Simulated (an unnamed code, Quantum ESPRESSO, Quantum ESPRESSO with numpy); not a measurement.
# Quantum ESPRESSO and the unnamed code on the carriers of GeCl2 (invented, CdI2 type), part 3 of 4

How far can the band-edge numbers of GeCl2 (invented, CdI2 type) be trusted? Compute them twice, with different programs.

Quantum ESPRESSO 7.5 and the unnamed code; DFT PBEsol, scalar-relativistic, plane waves, GBRV ultrasoft pseudopotentials (the session's first sound run).

So far. Step 2 (Ground state, Quantum ESPRESSO): At this level the gap is 2.34 eV on the k-mesh of the self-consistent run, which can miss the band edges. Step 4 (Effective masses, Quantum ESPRESSO): The refined gap is 2.342 eV, within a few meV of the value on the ground-state mesh.

## (5) Transport from the interpolated bands, Quantum ESPRESSO

The bands are interpolated by star functions and summed on a fine mesh. With rigid bands and one relaxation time τ, the Seebeck coefficient is free of τ and the conductivities scale with it.

This step: DFT PBEsol, scalar-relativistic, plane waves, GBRV ultrasoft pseudopotentials (Quantum ESPRESSO with numpy post-processing).

This step gave:

* hole density-of-states mass at 300 K: 2.48 m_e, all valleys
* electron density-of-states mass at 300 K: 0.725 m_e, all valleys; rough where light
* gap used: 2.342 eV

Mean of the diagonal. The Seebeck coefficient by n-type doping:

```csv
n-type doping (cm^-3),300 K (μV/K),600 K (μV/K),900 K (μV/K)
1.0e17,-647,-737,-784
1.0e18,-449,-538,-586
3.0e18,-356,-444,-491
1.0e19,-256,-341,-388
3.0e19,-171,-250,-294
1.0e20,-93.7,-155,-195
3.0e20,-40.4,-78.9,-112
1.0e21,-14,-32.5,-64.2
```

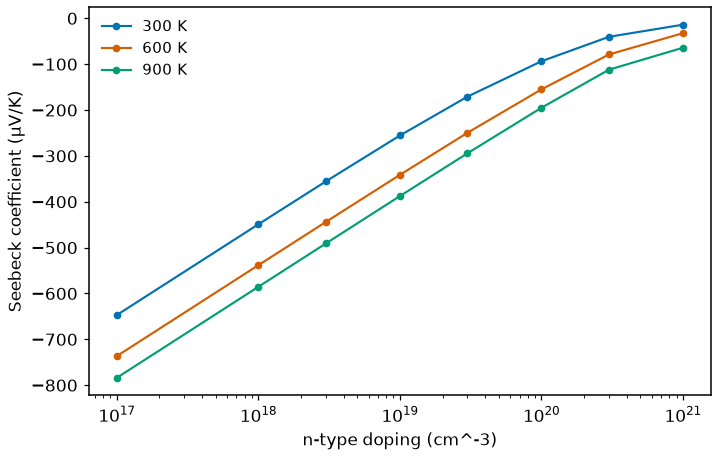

Seebeck coefficient against n-type doping.

Mean of the diagonal. Seebeck coefficient against p-type doping:

```csv
p-type doping (cm^-3),300 K (μV/K),600 K (μV/K),900 K (μV/K)
1.0e17,825,984,1039
1.0e18,627,786,841
3.0e18,533,691,746
1.0e19,430,587,642
3.0e19,338,494,548
1.0e20,245,392,445
3.0e20,177,304,352
1.0e21,136,217,252
```

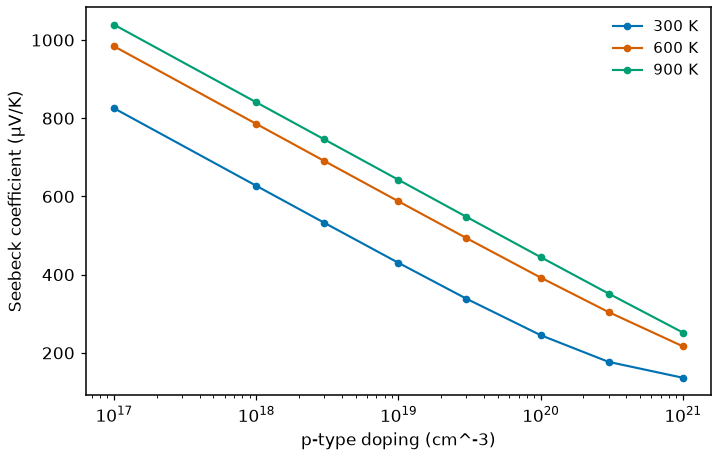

Seebeck coefficient, plotted against p-type doping.

Settings: bands on 18×18×8 points, 1514 star functions (5 a point), sums on 90×90×50; no shift of the gap.

## (6) Deformation potentials, Quantum ESPRESSO

Levels of different cells share no zero. Differences between bands need none; single edges are taken against the potential at the nuclei and a deep semicore band.

This step gave:

* modulus for uniform scaling (Voigt): 13.2 GPa
* conduction volume potential: -1.62 eV, from the deepest semicore band
* valence volume potential: 0.24 eV, from the deepest semicore band
* longitudinal constants: 41.7, 41.7, 4.4 GPa, along x, y and z of the run's Cartesian frame, ions relaxed
* effective acoustic potentials: 1.95, 1.07 eV, electrons and holes, as the scattering model takes them: the volume part, with a shear part where a uniaxial potential or b and d were obtained; below cubic symmetry the r.m.s. over the strain directions that were run, each counted once
* bulk modulus: 4.1 GPa
* volume deformation potential of the gap: -1.86 eV, dE_gap/dlnV
* pressure coefficient of the gap: -261.6 meV/GPa

Central differences at +-0.01; hydro per unit volume strain; mean over a degenerate set; potential at the nuclei: smooth potential under a Gaussian of 0.2 Å, mean over atoms; neither reference gives absolute potentials. Deformation, by row:

```csv
strain,band,point,kx (Å⁻¹),ky (Å⁻¹),kz (Å⁻¹),"dE/d(strain), from the electrostatic potential at the nuclei (eV)",the same from the deepest semicore band (eV),lowest branch less the mean (eV),highest branch less the mean (eV)
hydro,conduction,A,0,0,-0.504,-2.678,-1.62,-,-
hydro,valence,H,0.544,-0.942,-0.504,-0.818,0.24,-,-
xx,conduction,A,0,0,-0.504,-4.176,-2.731,-,-
xx,valence,H,0.544,-0.942,-0.504,-0.464,0.98,-,-
zz,conduction,A,0,0,-0.504,0.252,0.402,-,-
zz,valence,H,0.544,-0.942,-0.504,-1.294,-1.144,-,-
```

One per cent more volume, by uniform scaling, moves the gap of 2.34 eV by -19 meV.

## (7) Zone-centre phonons and dielectric response, Quantum ESPRESSO

Polar scattering is set by the two dielectric constants and the longitudinal optical modes, which linear response at the zone centre gives.

This step: DFT PBEsol, scalar-relativistic, plane waves, GBRV ultrasoft pseudopotentials (Quantum ESPRESSO 7.5).

ph.in reads:

```
phonons
&INPUTPH
  prefix = 'x'
  outdir = './tmp'
  fildyn = 'g.dyn'
  tr2_ph = 1.0d-16
  epsil  = .true.
/
0.000000000 0.000000000 0.000000000
```

scf.in reads:

```
&CONTROL
  calculation = 'scf'
  prefix      = 'x'
  outdir      = './tmp'
  pseudo_dir  = './pseudo'
  tprnfor     = .true.
  tstress     = .true.
/
&SYSTEM
  ibrav       = 0
  nat         = 3
  ntyp        = 2
  ecutwfc     = 45.0
  ecutrho     = 270.0
  occupations = 'fixed'
  nbnd        = 16
/
&ELECTRONS
  conv_thr         = 1.0d-12
  mixing_beta      = 0.7
  electron_maxstep = 100
/
ATOMIC_SPECIES
 Ge     72.6300  Ge.upf
 Cl     35.4500  Cl.upf
CELL_PARAMETERS angstrom
     3.851353676    0.000000000    0.000000000
    -1.925676838    3.335370122    0.000000000
     0.000000000    0.000000000    6.236632778
ATOMIC_POSITIONS crystal
 Ge     0.000000000   0.000000000   0.000000000
 Cl     0.333333333   0.666666667   0.235286238
 Cl     0.666666667   0.333333333   0.764713762
K_POINTS automatic
 9 9 4 0 0 0
```

On the command line:

```bash
$ OMP_NUM_THREADS=1 mpirun -n 4 ph.x -nk 4 -in ph.in > ph.out
```

The program printed:

```text
[banner, memory and clock lines left out]
Program PHONON v.7.5

     ./tmp/x.save/

     IMPORTANT: XC functional enforced from input :
     Exchange-correlation= PBESOL
                           (   1   4  10   8   0   0   0)
     Any further DFT definition will be discarded
     Please, verify this is what you really want

     G-vector sticks info

     negative rho (up, down):  2.997E-02 0.000E+00
     Reading collected, re-writing distributed wavefunctions in ./tmp/

     Number and degeneracy of irreps per q-point
       N         xq(1)         xq(2)         xq(3)   N irreps
       1   0.000000000   0.000000000   0.000000000       6
        1   2   1   1   2   2

     Calculation of q =    0.0000000   0.0000000   0.0000000

     phonons

     bravais-lattice index     =            0
     lattice parameter (alat)  =       7.2780  a.u.
     unit-cell volume          =     540.6351 (a.u.)^3
     number of atoms/cell      =            3
     number of atomic types    =            2
     kinetic-energy cut-off    =      45.0000  Ry
     charge density cut-off    =     270.0000  Ry
     convergence threshold     =      1.0E-16
     beta                      =       0.7000
     number of iterations used =            4
     Exchange-correlation= PBESOL
                           (   1   4  10   8   0   0   0)

     celldm(1)=    7.27800  celldm(2)=    0.00000  celldm(3)=    0.00000
     celldm(4)=    0.00000  celldm(5)=    0.00000  celldm(6)=    0.00000

     crystal axes: (cart. coord. in units of alat)
               a(1) = (  1.0000  0.0000  0.0000 )
               a(2) = ( -0.5000  0.8660  0.0000 )
               a(3) = (  0.0000  0.0000  1.6193 )

     reciprocal axes: (cart. coord. in units 2 pi/alat)
               b(1) = (  1.0000  0.5774 -0.0000 )
               b(2) = (  0.0000  1.1547  0.0000 )
               b(3) = (  0.0000 -0.0000  0.6175 )

     Atoms inside the unit cell:

     Cartesian axes

     site n.  atom      mass           positions (alat units)
        1  Ge     72.6300   tau(    1) = (    0.00000    0.00000    0.00000  )
        2  Cl     35.4500   tau(    2) = (   -0.00000    0.57735    0.38101  )
        3  Cl     35.4500   tau(    3) = (    0.50000    0.28868    1.23833  )

     Computing dynamical matrix for
                    q = (   0.0000000   0.0000000   0.0000000 )

     13 Sym.Ops. (with q -> -q+G )

     G cutoff =  362.2668  (  40411 G-vectors)     FFT grid: ( 40, 40, 64)
     G cutoff =  241.5112  (  21951 G-vectors)  smooth grid: ( 32, 32, 54)
     number of k points=    43
                       cart. coord. in units 2pi/alat
        k(    1) = (   0.0000000   0.0000000   0.0000000), wk =   0.0061728
        k(    2) = (   0.0000000   0.0000000   0.1543843), wk =   0.0123457
        k(    3) = (   0.0000000   0.0000000  -0.3087687), wk =   0.0061728
        k(    4) = (   0.0000000   0.1283001   0.0000000), wk =   0.0370370
        k(    5) = (   0.0000000   0.1283001   0.1543843), wk =   0.0370370
        k(    6) = (   0.0000000   0.1283001  -0.3087687), wk =   0.0370370
        k(    7) = (   0.0000000   0.2566001   0.0000000), wk =   0.0370370
        k(    8) = (   0.0000000   0.2566001   0.1543843), wk =   0.0370370
        k(    9) = (   0.0000000   0.2566001  -0.3087687), wk =   0.0370370
        k(   10) = (   0.0000000   0.3849002   0.0000000), wk =   0.0370370
        k(   11) = (   0.0000000   0.3849002   0.1543843), wk =   0.0370370
        k(   12) = (   0.0000000   0.3849002  -0.3087687), wk =   0.0370370
        k(   13) = (   0.0000000   0.5132002   0.0000000), wk =   0.0370370
        k(   14) = (   0.0000000   0.5132002   0.1543843), wk =   0.0370370
        k(   15) = (   0.0000000   0.5132002  -0.3087687), wk =   0.0370370
        k(   16) = (   0.1111111   0.1924501   0.0000000), wk =   0.0370370
[...]
k(   36) = (   0.3333333   0.5773503  -0.3087687), wk =   0.0123457
        k(   37) = (   0.0000000   0.1283001  -0.1543843), wk =   0.0370370
        k(   38) = (   0.0000000   0.2566001  -0.1543843), wk =   0.0370370
        k(   39) = (   0.0000000   0.3849002  -0.1543843), wk =   0.0370370
        k(   40) = (   0.0000000   0.5132002  -0.1543843), wk =   0.0370370
        k(   41) = (  -0.1111111   0.3207501  -0.1543843), wk =   0.0740741
        k(   42) = (  -0.1111111   0.4490502  -0.1543843), wk =   0.0740741
        k(   43) = (  -0.2222222   0.5132002  -0.1543843), wk =   0.0740741

     PseudoPot. # 1 for Ge read from file:
     ./pseudo/Ge.upf
     Pseudo is Ultrasoft + core correction, Zval = 14.0
     Using radial grid of  873 points,  6 beta functions with:
                l(1) =   0
                l(2) =   0
                l(3) =   1
                l(4) =   1
                l(5) =   2
                l(6) =   2
     Q(r) pseudized with  8 coefficients,  rinner =    1.400   1.400   1.400
                                                       1.400   1.400

     PseudoPot. # 2 for Cl read from file:
     ./pseudo/Cl.upf
     Pseudo is Ultrasoft + core correction, Zval =  7.0
     Using radial grid of  909 points,  6 beta functions with:
                l(1) =   0
                l(2) =   0
                l(3) =   1
                l(4) =   1
                l(5) =   2
                l(6) =   2
     Q(r) pseudized with  8 coefficients,  rinner =    1.300   1.300   1.300
                                                       1.300   1.300

     Mode symmetry, D_3d (-3m)  point group:

     Electric field:
     Dielectric constant
     Born effective charges as d Force / d E

     Atomic displacements:
     There are    6 irreducible representations

     Representation     1      1 modes -  To be done

     Representation     2      2 modes -  To be done

     Representation     3      1 modes -  To be done

     Representation     4      1 modes -  To be done

     Representation     5      2 modes -  To be done

     Representation     6      2 modes -  To be done

     Alpha used in Ewald sum =   2.6000

     negative rho (up, down):  2.997E-02 0.000E+00

     Electric Fields Calculation

      thresh= 1.000E-02 alpha_mix =  0.700 |ddv_scf|^2 =  4.499E-06

      thresh= 2.121E-04 alpha_mix =  0.700 |ddv_scf|^2 =  1.190E-05

      thresh= 3.450E-04 alpha_mix =  0.700 |ddv_scf|^2 =  2.111E-08

      thresh= 1.453E-05 alpha_mix =  0.700 |ddv_scf|^2 =  1.069E-09

      thresh= 3.270E-06 alpha_mix =  0.700 |ddv_scf|^2 =  3.770E-11

      thresh= 6.140E-07 alpha_mix =  0.700 |ddv_scf|^2 =  1.826E-12

      thresh= 1.351E-07 alpha_mix =  0.700 |ddv_scf|^2 =  2.075E-13

      thresh= 4.556E-08 alpha_mix =  0.700 |ddv_scf|^2 =  4.976E-15

      thresh= 7.054E-09 alpha_mix =  0.700 |ddv_scf|^2 =  1.671E-16

      thresh= 1.293E-09 alpha_mix =  0.700 |ddv_scf|^2 =  2.634E-18

     End of electric fields calculation

          Dielectric constant in cartesian axis

          (       5.216343472       0.000000000       0.000000000 )
          (      -0.000000000       5.216343473       0.000000000 )
          (       0.000000000       0.000000000       3.133806828 )

          Effective charges (d Force / dE) in cartesian axis without acoustic sum rule applied (asr)

           atom    1  Ge    Mean Z*:        3.29655
      Ex  (        4.25683       -0.00000        0.00000 )
      Ey  (       -0.00000        4.25683        0.00000 )
      Ez  (        0.00000       -0.00000        1.37598 )
           atom    2  Cl    Mean Z*:       -1.64472
      Ex  (       -2.12485       -0.00000        0.00000 )
      Ey  (       -0.00000       -2.12485        0.00000 )
      Ez  (        0.00000        0.00000       -0.68447 )
           atom    3  Cl    Mean Z*:       -1.64472
      Ex  (       -2.12485       -0.00000        0.00000 )
      Ey  (        0.00000       -2.12485       -0.00000 )
      Ez  (       -0.00000       -0.00000       -0.68447 )

          Effective charges Sum: Mean:        0.00710
              0.00714       -0.00000        0.00000
             -0.00000        0.00714       -0.00000
              0.00000        0.00000        0.00703

          Effective charges (d Force / dE) in cartesian axis with asr applied:
           atom    1  Ge    Mean Z*:        3.29418
      E*x (        4.25445       -0.00000        0.00000 )
      E*y (       -0.00000        4.25445        0.00000 )
      E*z (        0.00000       -0.00000        1.37363 )
           atom    2  Cl    Mean Z*:       -1.64709
      E*x (       -2.12723        0.00000       -0.00000 )
      E*y (       -0.00000       -2.12723        0.00000 )
      E*z (        0.00000        0.00000       -0.68682 )
           atom    3  Cl    Mean Z*:       -1.64709
      E*x (       -2.12723       -0.00000       -0.00000 )
      E*y (        0.00000       -2.12723       -0.00000 )
      E*z (       -0.00000       -0.00000       -0.68682 )

     Representation #   1 mode #   1

     Self-consistent Calculation

      thresh= 1.000E-02 alpha_mix =  0.700 |ddv_scf|^2 =  1.981E-05

      thresh= 4.451E-04 alpha_mix =  0.700 |ddv_scf|^2 =  2.599E-05

      thresh= 5.098E-04 alpha_mix =  0.700 |ddv_scf|^2 =  6.955E-08

      thresh= 2.637E-05 alpha_mix =  0.700 |ddv_scf|^2 =  7.028E-10

      thresh= 2.651E-06 alpha_mix =  0.700 |ddv_scf|^2 =  3.761E-11

      thresh= 6.133E-07 alpha_mix =  0.700 |ddv_scf|^2 =  2.262E-13

[...]
End of self-consistent calculation

     Convergence has been achieved

     Representation #   2 modes #   2   3

     Self-consistent Calculation

[...]
End of self-consistent calculation

     Convergence has been achieved

     Representation #   3 mode #   4

     Self-consistent Calculation

[...]
End of self-consistent calculation

     Convergence has been achieved

     Representation #   4 mode #   5

     Self-consistent Calculation

[...]
End of self-consistent calculation

     Convergence has been achieved

     Representation #   5 modes #   6   7

     Self-consistent Calculation

[...]
End of self-consistent calculation

     Convergence has been achieved

     Representation #   6 modes #   8   9

     Self-consistent Calculation

      thresh= 1.000E-02 alpha_mix =  0.700 |ddv_scf|^2 =  3.701E-06

      thresh= 1.924E-04 alpha_mix =  0.700 |ddv_scf|^2 =  3.848E-07

      thresh= 6.204E-05 alpha_mix =  0.700 |ddv_scf|^2 =  4.738E-09

      thresh= 6.884E-06 alpha_mix =  0.700 |ddv_scf|^2 =  4.390E-10

      thresh= 2.095E-06 alpha_mix =  0.700 |ddv_scf|^2 =  2.704E-12

      thresh= 1.644E-07 alpha_mix =  0.700 |ddv_scf|^2 =  6.537E-14

      thresh= 2.557E-08 alpha_mix =  0.700 |ddv_scf|^2 =  1.453E-15

      thresh= 3.811E-09 alpha_mix =  0.700 |ddv_scf|^2 =  1.102E-17

     End of self-consistent calculation

     Convergence has been achieved

     Number of q in the star =    1
     List of q in the star:
          1   0.000000000   0.000000000   0.000000000

          Dielectric constant in cartesian axis

          (       5.216343472       0.000000000       0.000000000 )
          (      -0.000000000       5.216343473       0.000000000 )
          (       0.000000000       0.000000000       3.133806828 )

          Effective charges (d Force / dE) in cartesian axis without acoustic sum rule applied (asr)

           atom    1  Ge    Mean Z*:        3.29655
      Ex  (        4.25683       -0.00000        0.00000 )
      Ey  (       -0.00000        4.25683        0.00000 )
      Ez  (        0.00000       -0.00000        1.37598 )
           atom    2  Cl    Mean Z*:       -1.64472
      Ex  (       -2.12485       -0.00000        0.00000 )
      Ey  (       -0.00000       -2.12485        0.00000 )
      Ez  (        0.00000        0.00000       -0.68447 )
           atom    3  Cl    Mean Z*:       -1.64472
      Ex  (       -2.12485       -0.00000        0.00000 )
      Ey  (        0.00000       -2.12485       -0.00000 )
      Ez  (       -0.00000       -0.00000       -0.68447 )

          Effective charges Sum: Mean:        0.00710
              0.00714       -0.00000        0.00000
             -0.00000        0.00714       -0.00000
              0.00000        0.00000        0.00703

          Effective charges (d Force / dE) in cartesian axis with asr applied:
           atom    1  Ge    Mean Z*:        3.29418
      E*x (        4.25445       -0.00000        0.00000 )
      E*y (       -0.00000        4.25445        0.00000 )
      E*z (        0.00000       -0.00000        1.37363 )
           atom    2  Cl    Mean Z*:       -1.64709
      E*x (       -2.12723        0.00000       -0.00000 )
      E*y (       -0.00000       -2.12723        0.00000 )
      E*z (        0.00000        0.00000       -0.68682 )
           atom    3  Cl    Mean Z*:       -1.64709
      E*x (       -2.12723       -0.00000       -0.00000 )
      E*y (        0.00000       -2.12723       -0.00000 )
      E*z (       -0.00000       -0.00000       -0.68682 )

     Diagonalizing the dynamical matrix

     q = (    0.000000000   0.000000000   0.000000000 )

 **************************************************************************
     freq (    1) =      -0.717985 [THz] =     -23.949413 [cm-1]
     freq (    2) =      -0.717985 [THz] =     -23.949413 [cm-1]
     freq (    3) =      -0.650625 [THz] =     -21.702513 [cm-1]
     freq (    4) =       1.473937 [THz] =      49.165248 [cm-1]
     freq (    5) =       1.473937 [THz] =      49.165248 [cm-1]
     freq (    6) =       4.777484 [THz] =     159.359704 [cm-1]
     freq (    7) =       4.777484 [THz] =     159.359704 [cm-1]
     freq (    8) =       5.927286 [THz] =     197.712964 [cm-1]
     freq (    9) =       7.115754 [THz] =     237.356012 [cm-1]
 **************************************************************************

     Mode symmetry, D_3d (-3m)  point group:

     freq (   1-   2) =        -23.9  [cm-1]   --> E_u  L_3'       I
     freq (   3-   3) =        -21.7  [cm-1]   --> A_2u L_2'       I
     freq (   4-   5) =         49.2  [cm-1]   --> E_u  L_3'       I
     freq (   6-   7) =        159.4  [cm-1]   --> E_g  L_3        R
     freq (   8-   8) =        197.7  [cm-1]   --> A_1g L_1        R
     freq (   9-   9) =        237.4  [cm-1]   --> A_2u L_2'       I
```

Hardware: 4 MPI ranks of Arm Neoverse V2, shared host.

ε∞:

```
5.22 0.00 0.00
0.00 5.22 0.00
0.00 0.00 3.13
```

Born charge (rows field, columns displacement), before the sum rule (e), principal values of the symmetric part by kind of site:

```csv
atom,atoms with these values,low,middle,high,mean
Ge1,1,1.38,4.26,4.26,3.30
Cl2,2,-2.12,-2.12,-0.68,-1.64
```

In full for Cl2:

```
-2.12  0.00  0.00
 0.00 -2.12  0.00
 0.00  0.00 -0.68
```

Normalised displacements of the dynamical-matrix file; no sum rule. The modes at Γ (shares of kinetic energy by element, %) (negative means imaginary):

```csv
mode,frequency (cm⁻¹),symmetry,Ge %,Cl %
1,-23.9,E_u L_3' I,66,34
2,-23.9,E_u L_3' I,66,34
3,-21.7,A_2u L_2' I,51,49
4,49.2,E_u L_3' I,34,66
5,49.2,E_u L_3' I,34,66
6,159.4,E_g L_3 R,0,100
7,159.4,E_g L_3 R,0,100
8,197.7,A_1g L_1 R,0,100
9,237.4,A_2u L_2' I,49,51
```

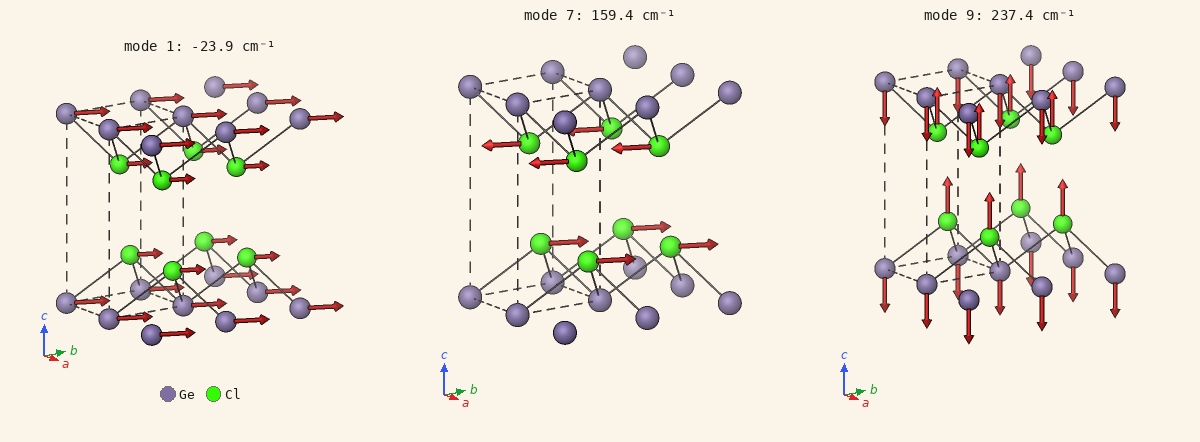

Displacement patterns of modes 1, 7 and 9 at Γ; arrows are exaggerated. Bonds to atoms that aren't drawn are left out. 2×2×1 cells are drawn. Some periodic images of atoms are drawn too.

[end of part 3 of 4]

[Launcher and loader lines and one remark on files are left out of these logs.]

[Logs are printed without paths, hosts, clocks, repeated set-up lines and the standing remarks that a program may print on its own settings, such as how far it seeks lower states.]

[Hosts, paths, dates, database ids (printed as entryN), source tags and the programs' standing remarks are cut or masked in the printed files.]
